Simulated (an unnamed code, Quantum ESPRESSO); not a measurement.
# SrTl (Pm-3m): electron-phonon coupling

Aim: phonons of metallic SrTl (Pm-3m) and how strongly they couple to the electrons.

Program: Quantum ESPRESSO 7.5. Level of theory: DFT LDA, scalar-relativistic, plane waves, PseudoDojo norm-conserving pseudopotentials. Results are calculated unless marked as measured.

The database entry behind the starting cell is an old determination (1933), so it need not match the best structure at ambient conditions.

### Step 1. The structure

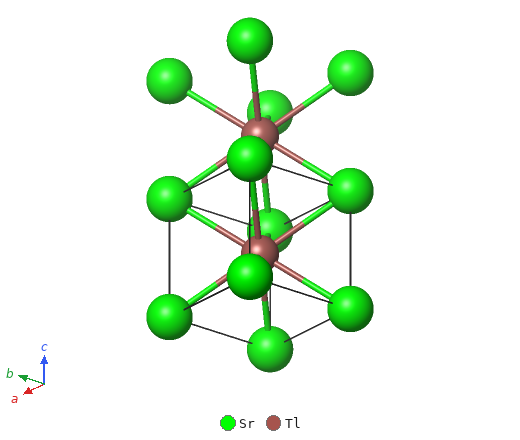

The cell as given, from a free direction (strontium green, thallium brown). 1×1×2 cells are drawn. Some periodic images of atoms are drawn too.

### Step 2. A probe with smearing

A cheap run with smearing and empty bands tells whether the crystal has a gap, which decides between fixed occupations and smearing later on.

Contents of probe.in:

```
&CONTROL
  calculation = 'scf'
  prefix      = 'x'
  outdir      = './tmp'
  pseudo_dir  = './pseudo'
  tprnfor     = .true.
  tstress     = .true.
  verbosity   = 'high'
/
&SYSTEM
  ibrav       = 0
  nat         = 2
  ntyp        = 2
  ecutwfc     = 68.0
  occupations = 'smearing'
  smearing    = 'gaussian'
  degauss     = 0.01
/
&ELECTRONS
  conv_thr         = 1.0d-07
  mixing_beta      = 0.7
  electron_maxstep = 100
/
ATOMIC_SPECIES
 Sr     87.6200  Sr.upf
 Tl    204.3800  Tl.upf
CELL_PARAMETERS angstrom
     4.032000000    0.000000000    0.000000000
     0.000000000    4.032000000    0.000000000
     0.000000000    0.000000000    4.032000000
ATOMIC_POSITIONS crystal
 Sr     0.000000000   0.000000000   0.000000000
 Tl     0.500000000   0.500000000   0.500000000
K_POINTS automatic
 4 4 4 0 0 0
```

Started as:

```bash
$ OMP_NUM_THREADS=1 mpirun -n 4 pw.x -nk 4 -in probe.in > probe.out
```

Log:

```text
[banners, grids, parts of the stress and lines that vanish by symmetry left out]
Program PWSCF v.7.5
     Message from routine setup:
     using ibrav=0 with symmetry is DISCOURAGED, use correct ibrav instead
[...]
kinetic-energy cutoff     =      68.0000  Ry
     charge density cutoff     =     272.0000  Ry
     scf convergence threshold =      1.0E-07
[...]
Exchange-correlation= SLA  PW   NOGX NOGC
                           (   1   4   0   0   0   0   0)
[...]
48 Sym. Ops., with inversion, found
[...]
(     0          1          0      )
                  (     0          0          1      )
[...]
(  0.0000000  1.0000000  0.0000000 )
                  (  0.0000000  0.0000000  1.0000000 )
[...]
(     0         -1          0      )
                  (     0          0          1      )
[...]
(  0.0000000 -1.0000000  0.0000000 )
[...]
(     0          0          1      )
                  (     1          0          0      )
[...]
( -1.0000000  0.0000000  0.0000000 )
                  (  0.0000000  1.0000000  0.0000000 )
[...]
number of k points=    10  Gaussian smearing, width (Ry)=  0.0100
[...]
End of self-consistent calculation
[...]
the Fermi energy is     8.8568 ev
!    total energy              =    -189.95162214 Ry
[...]
convergence has been achieved in   5 iterations
[...]
atom    1 type  1   force =     0.00000000    0.00000000    0.00000000
     atom    2 type  2   force =     0.00000000    0.00000000    0.00000000
[...]
Total force =     0.000000     Total SCF correction =     0.000000
[...]
total   stress  (Ry/bohr**3)                   (kbar)     P=      -18.29
[...]
XML data file, charge density, pseudopotentials, collected wavefunctions

   JOB DONE.
```

Run time: 2.5 s. Hardware: 4 MPI ranks of Arm Neoverse V2, shared host.

Read from the output:

```yaml
volume_per_atom: 32.77 Å³
pressure: -1.829 GPa
gap_on_the_k_mesh: 0 eV
```

No gap opens on this mesh, so smearing is kept; the start stands at -1.8 GPa.

### Step 3. Relaxation

The harmonic expansion starts where the forces on the atoms vanish, and stress shifts the frequencies, so cell and atoms are relaxed with tight thresholds.

Contents of relax.in:

```
&CONTROL
  calculation   = 'vc-relax'
  prefix        = 'x'
  outdir        = './tmp'
  pseudo_dir    = './pseudo'
  tprnfor       = .true.
  tstress       = .true.
  forc_conv_thr = 2.0d-05
  etot_conv_thr = 1.0d-07
  nstep         = 40
/
&SYSTEM
  ibrav       = 0
  nat         = 2
  ntyp        = 2
  ecutwfc     = 68.0
  occupations = 'smearing'
  smearing    = 'gaussian'
  degauss     = 0.02
/
&ELECTRONS
  conv_thr         = 1.0d-11
  mixing_beta      = 0.7
  electron_maxstep = 100
/
&IONS
/
&CELL
  press_conv_thr = 0.2
/
ATOMIC_SPECIES
 Sr     87.6200  Sr.upf
 Tl    204.3800  Tl.upf
CELL_PARAMETERS angstrom
     4.032000000    0.000000000    0.000000000
     0.000000000    4.032000000    0.000000000
     0.000000000    0.000000000    4.032000000
ATOMIC_POSITIONS crystal
 Sr     0.000000000   0.000000000   0.000000000
 Tl     0.500000000   0.500000000   0.500000000
K_POINTS automatic
 8 8 8 0 0 0
```

Started as:

```bash
$ OMP_NUM_THREADS=1 mpirun -n 4 pw.x -nk 4 -in relax.in > relax.out
```

Log:

```text
[banners, grids, parts of the stress and lines that vanish by symmetry left out]
[banner, memory and clock lines left out]
Program PWSCF v.7.5

[...]
kinetic-energy cutoff     =      68.0000  Ry
     charge density cutoff     =     272.0000  Ry
     scf convergence threshold =      1.0E-11
[...]
energy convergence thresh.=      1.0E-07
     force convergence thresh. =      2.0E-05
     press convergence thresh. =      2.0E-01
     Exchange-correlation= SLA  PW   NOGX NOGC
                           (   1   4   0   0   0   0   0)
[...]
48 Sym. Ops., with inversion, found
[...]
number of k points=    35  Gaussian smearing, width (Ry)=  0.0200
[...]
End of self-consistent calculation
[...]
the Fermi energy is     8.9448 ev
!    total energy              =    -189.96868566 Ry
[...]
convergence has been achieved in   9 iterations
[...]
atom    1 type  1   force =     0.00000000    0.00000000    0.00000000
     atom    2 type  2   force =     0.00000000    0.00000000    0.00000000
     Total force =     0.000000     Total SCF correction =     0.000000
[...]
total   stress  (Ry/bohr**3)                   (kbar)     P=      -18.53
[...]
number of bfgs steps    =   0
[...]
CELL_PARAMETERS (angstrom)
[...]
ATOMIC_POSITIONS (crystal)
Sr               0.0000000000        0.0000000000        0.0000000000
Tl               0.5000000000        0.5000000000        0.5000000000
[...]
New effective cutoffs (rho, wfc):  272.36   68.41
[...]
End of self-consistent calculation
[...]
the Fermi energy is     9.0538 ev
!    total energy              =    -189.96917498 Ry
[...]
convergence has been achieved in   7 iterations
[...]
atom    1 type  1   force =     0.00000000    0.00000000    0.00000000
     atom    2 type  2   force =     0.00000000    0.00000000    0.00000000
     Total force =     0.000000     Total SCF correction =     0.000000
[...]
total   stress  (Ry/bohr**3)                   (kbar)     P=      -15.99
[...]
number of bfgs steps    =   1
[...]
WARNING: bfgs curvature condition failed, Theta= 0.933
[...]
CELL_PARAMETERS (angstrom)
[...]
ATOMIC_POSITIONS (crystal)
Sr               0.0000000000        0.0000000000        0.0000000000
Tl               0.5000000000        0.5000000000        0.5000000000
[...]
New effective cutoffs (rho, wfc):  274.96   69.06
[...]
End of self-consistent calculation
[...]
the Fermi energy is     9.2203 ev
!    total energy              =    -189.96976491 Ry
[...]
convergence has been achieved in   9 iterations
[...]
atom    1 type  1   force =     0.00000000    0.00000000    0.00000000
     atom    2 type  2   force =     0.00000000    0.00000000    0.00000000
     Total force =     0.000000     Total SCF correction =     0.000000
[...]
total   stress  (Ry/bohr**3)                   (kbar)     P=      -11.94
[...]
number of bfgs steps    =   2
[...]
CELL_PARAMETERS (angstrom)
[...]
ATOMIC_POSITIONS (crystal)
[...]
New effective cutoffs (rho, wfc):  278.93   70.06
[...]
End of self-consistent calculation
[...]
the Fermi energy is     9.4765 ev
!    total energy              =    -189.97030702 Ry
[...]
CELL_PARAMETERS (angstrom)
[...]
ATOMIC_POSITIONS (crystal)
[...]
New effective cutoffs (rho, wfc):  282.05   70.85
[...]
End of self-consistent calculation
[...]
the Fermi energy is     9.6797 ev
!    total energy              =    -189.97042536 Ry
[...]
convergence has been achieved in   9 iterations
[...]
atom    1 type  1   force =     0.00000000    0.00000000    0.00000000
     atom    2 type  2   force =     0.00000000    0.00000000    0.00000000
     Total force =     0.000000     Total SCF correction =     0.000000
[...]
total   stress  (Ry/bohr**3)                   (kbar)     P=        0.39
[...]
number of bfgs steps    =   4
[...]
CELL_PARAMETERS (angstrom)
[...]
ATOMIC_POSITIONS (crystal)
[...]
New effective cutoffs (rho, wfc):  281.84   70.79
[...]
End of self-consistent calculation
[...]
the Fermi energy is     9.6657 ev
!    total energy              =    -189.97042597 Ry
[...]
convergence has been achieved in   7 iterations
[...]
atom    1 type  1   force =     0.00000000    0.00000000    0.00000000
     atom    2 type  2   force =     0.00000000    0.00000000    0.00000000
     Total force =     0.000000     Total SCF correction =     0.000000
[...]
total   stress  (Ry/bohr**3)                   (kbar)     P=       -0.01
[...]
number of bfgs steps    =   5
[...]
small trust_radius: resetting bfgs history
[...]
CELL_PARAMETERS (angstrom)
[...]
ATOMIC_POSITIONS (crystal)
[...]
New effective cutoffs (rho, wfc):  281.84   70.79
[...]
End of self-consistent calculation
[...]
the Fermi energy is     9.6658 ev
!    total energy              =    -189.97042597 Ry
[...]
convergence has been achieved in   3 iterations
[...]
atom    1 type  1   force =     0.00000000    0.00000000    0.00000000
     atom    2 type  2   force =     0.00000000    0.00000000    0.00000000
     Total force =     0.000000     Total SCF correction =     0.000000
[...]
total   stress  (Ry/bohr**3)                   (kbar)     P=       -0.01
[...]
bfgs converged in   7 scf cycles and   6 bfgs steps
[...]
End of BFGS Geometry Optimization
     Final enthalpy           =    -189.9704259719 Ry
     File ./tmp/x.bfgs deleted, as requested
[...]
CELL_PARAMETERS (angstrom)
[...]
ATOMIC_POSITIONS (crystal)
Sr               0.0000000000        0.0000000000        0.0000000000
Tl               0.5000000000        0.5000000000        0.5000000000
[...]
Final scf calculation at the relaxed structure.
[...]
kinetic-energy cutoff     =      68.0000  Ry
     charge density cutoff     =     272.0000  Ry
     scf convergence threshold =      1.0E-13
[...]
press convergence thresh. =      2.0E-01
     Exchange-correlation= SLA  PW   NOGX NOGC
                           (   1   4   0   0   0   0   0)
[...]
48 Sym. Ops., with inversion, found
[...]
number of k points=    35  Gaussian smearing, width (Ry)=  0.0200
[...]
c_bands:  1 eigenvalues not converged
     c_bands:  1 eigenvalues not converged
     c_bands:  1 eigenvalues not converged
     c_bands:  1 eigenvalues not converged
     c_bands:  1 eigenvalues not converged
     c_bands:  2 eigenvalues not converged
     c_bands:  1 eigenvalues not converged
[...]
End of self-consistent calculation
[...]
the Fermi energy is     9.6658 ev
!    total energy              =    -189.97041590 Ry
[...]
convergence has been achieved in  11 iterations
[...]
atom    1 type  1   force =     0.00000000    0.00000000    0.00000000
     atom    2 type  2   force =     0.00000000    0.00000000    0.00000000
     Total force =     0.000000     Total SCF correction =     0.000000
[...]
total   stress  (Ry/bohr**3)                   (kbar)     P=       -0.08
[...]
XML data file, charge density, pseudopotentials, collected wavefunctions
```

Wall time 44 s (4 MPI ranks).

Relaxation path:

```tsv
step	energy less that of the first step (eV)	largest force (eV/Å)	pressure (GPa)	volume (Å³)
1	0.0000	0.0000	-1.85	65.55
2	-0.0067	0.0000	-1.60	64.93
3	-0.0147	0.0000	-1.19	64.01
4	-0.0221	0.0000	-0.53	62.65
5	-0.0237	0.0000	0.04	61.61
6	-0.0237	0.0000	0.00	61.68
7	-0.0237	0.0000	0.00	61.68
8	-0.0235	0.0000	-0.01	61.68
```

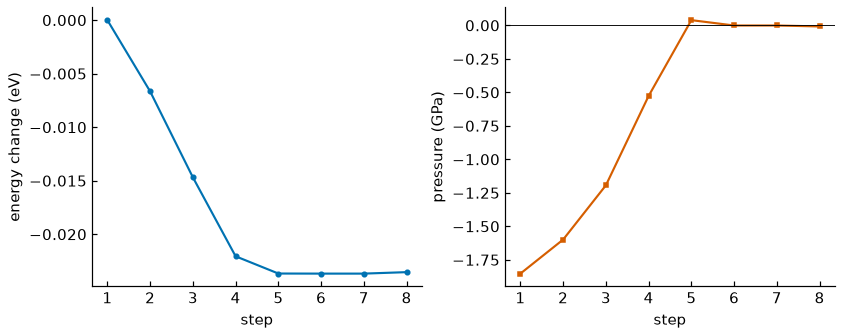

Energy and pressure along the relaxation.

```tsv
conventional cell, symmetrised	before	after	change
a (Å)	4.032	3.951	-2.0 %
b (Å)	4.032	3.951	-2.0 %
c (Å)	4.032	3.951	-2.0 %
volume (Å³/atom)	32.77	30.84	-5.9 %
```

The relaxed structure:

```
CELL_PARAMETERS angstrom
3.95113 0.00000 0.00000
0.00000 3.95113 0.00000
0.00000 0.00000 3.95113
ATOMIC_POSITIONS crystal
Sr 0.00000 0.00000 0.00000
Tl 0.50000 0.50000 0.50000
```

The last row of the table of steps is pw.x's closing run on a basis chosen anew for the final cell, so its energy can jump.

This step gave:

```yaml
volume_per_atom: 30.84 Å³
pressure: -0.008 GPa
```

The volume changes by -5.9 % from the cell with which this run began.

### Step 4. Ground state

Perturbation theory inherits every error of the wavefunctions, so the threshold is set near the limit of the arithmetic. Smearing stays on, as the first look found no gap above 0.3 eV.

Contents of scf.in:

```
&CONTROL
  calculation = 'scf'
  prefix      = 'x'
  outdir      = './tmp'
  pseudo_dir  = './pseudo'
  tprnfor     = .true.
  tstress     = .true.
/
&SYSTEM
  ibrav       = 0
  nat         = 2
  ntyp        = 2
  ecutwfc     = 68.0
  occupations = 'smearing'
  smearing    = 'gaussian'
  degauss     = 0.02
/
&ELECTRONS
  conv_thr         = 1.0d-12
  mixing_beta      = 0.7
  electron_maxstep = 100
/
ATOMIC_SPECIES
 Sr     87.6200  Sr.upf
 Tl    204.3800  Tl.upf
CELL_PARAMETERS angstrom
     3.951134047    0.000000000    0.000000000
     0.000000000    3.951134047    0.000000000
     0.000000000    0.000000000    3.951134047
ATOMIC_POSITIONS crystal
 Sr     0.000000000   0.000000000   0.000000000
 Tl     0.500000000   0.500000000   0.500000000
K_POINTS automatic
 8 8 8 0 0 0
```

Started as:

```bash
$ OMP_NUM_THREADS=1 mpirun -n 4 pw.x -nk 4 -in scf.in > scf.out
```

Log:

```text
[banners, grids, parts of the stress and lines that vanish by symmetry left out]
[banner, memory and clock lines left out]
Program PWSCF v.7.5

[...]
kinetic-energy cutoff     =      68.0000  Ry
     charge density cutoff     =     272.0000  Ry
     scf convergence threshold =      1.0E-12
[...]
Exchange-correlation= SLA  PW   NOGX NOGC
                           (   1   4   0   0   0   0   0)
[...]
48 Sym. Ops., with inversion, found
[...]
number of k points=    35  Gaussian smearing, width (Ry)=  0.0200
[...]
End of self-consistent calculation
[...]
the Fermi energy is     9.6658 ev
!    total energy              =    -189.97041590 Ry
[...]
convergence has been achieved in   9 iterations
[...]
atom    1 type  1   force =     0.00000000    0.00000000    0.00000000
     atom    2 type  2   force =     0.00000000    0.00000000    0.00000000
     Total force =     0.000000     Total SCF correction =     0.000000
[...]
total   stress  (Ry/bohr**3)                   (kbar)     P=       -0.08
[...]
XML data file, charge density, pseudopotentials, collected wavefunctions
```

The job ended after 7 s (4 MPI ranks; 27 s of CPU time).

The cell stands at -0.008 GPa, close enough for phonons.

### Step 5. Levels on a dense mesh

The coupling is a sum over pairs of states at the Fermi level and needs a much denser mesh than the density does.

scf_fit.in, as its differences from scf.in of step 4:

```diff
@@ -16,5 +16,6 @@
   degauss     = 0.02
+  la2F        = .true.
 /
 &ELECTRONS
-  conv_thr         = 1.0d-12
+  conv_thr         = 1.0d-10
   mixing_beta      = 0.7
@@ -33,2 +34,2 @@
 K_POINTS automatic
- 8 8 8 0 0 0
+ 16 16 16 0 0 0
```

Started as:

```bash
$ OMP_NUM_THREADS=1 mpirun -n 4 pw.x -nk 4 -in scf_fit.in > scf_fit.out
```

Log:

```text
[banners, grids, parts of the stress and lines that vanish by symmetry left out]
[banner, memory and clock lines left out]
Program PWSCF v.7.5

[...]
kinetic-energy cutoff     =      68.0000  Ry
     charge density cutoff     =     272.0000  Ry
     scf convergence threshold =      1.0E-10
[...]
Exchange-correlation= SLA  PW   NOGX NOGC
                           (   1   4   0   0   0   0   0)
[...]
48 Sym. Ops., with inversion, found
[...]
number of k points=   165  Gaussian smearing, width (Ry)=  0.0200
[...]
End of self-consistent calculation
[...]
the Fermi energy is     9.6825 ev
!    total energy              =    -189.96989656 Ry
[...]
convergence has been achieved in   8 iterations
[...]
atom    1 type  1   force =     0.00000000    0.00000000    0.00000000
     atom    2 type  2   force =     0.00000000    0.00000000    0.00000000
     Total force =     0.000000     Total SCF correction =     0.000000
[...]
total   stress  (Ry/bohr**3)                   (kbar)     P=        0.12
[...]
XML data file, charge density, pseudopotentials, collected wavefunctions
```

Wall time 26 s (4 MPI ranks); 1.8 min of CPU time.

Numbers from this step:

```yaml
pressure: 0.01200 GPa
```

### Step 6. Self-consistent run for the response

The run on the dense mesh left its levels for the electron-phonon sums; ph.x needs the ground state on the coarse mesh, so pw.x runs once more in the same folder.

scf.in is that of step 4.

Started as:

```bash
$ OMP_NUM_THREADS=1 mpirun -n 4 pw.x -nk 4 -in scf.in > scf.out
```

Log:

```text
[banners, grids, parts of the stress and lines that vanish by symmetry left out]
[banner, memory and clock lines left out]
Program PWSCF v.7.5

[...]
kinetic-energy cutoff     =      68.0000  Ry
     charge density cutoff     =     272.0000  Ry
     scf convergence threshold =      1.0E-12
[...]
Exchange-correlation= SLA  PW   NOGX NOGC
                           (   1   4   0   0   0   0   0)
[...]
48 Sym. Ops., with inversion, found
[...]
number of k points=    35  Gaussian smearing, width (Ry)=  0.0200
[...]
End of self-consistent calculation
[...]
the Fermi energy is     9.6658 ev
!    total energy              =    -189.97041590 Ry
[...]
convergence has been achieved in   9 iterations
[...]
atom    1 type  1   force =     0.00000000    0.00000000    0.00000000
     atom    2 type  2   force =     0.00000000    0.00000000    0.00000000
     Total force =     0.000000     Total SCF correction =     0.000000
[...]
total   stress  (Ry/bohr**3)                   (kbar)     P=       -0.08
[...]
XML data file, charge density, pseudopotentials, collected wavefunctions
```

It took 7 s on 4 MPI ranks; 28 s of CPU time.

Numbers from this step:

```yaml
pressure: -0.008 GPa
```

(Part 1 of 3 ends here.)

[Host names and launcher messages were left out of these logs when they were recorded.]

[Logs are printed without paths, hosts, clocks, repeated set-up lines and the standing remarks that a program may print on its own settings, such as how far it seeks lower states.]

[Hosts, paths, dates, database ids (printed as entryN), source tags and the programs' standing remarks are cut or masked in the printed files.]
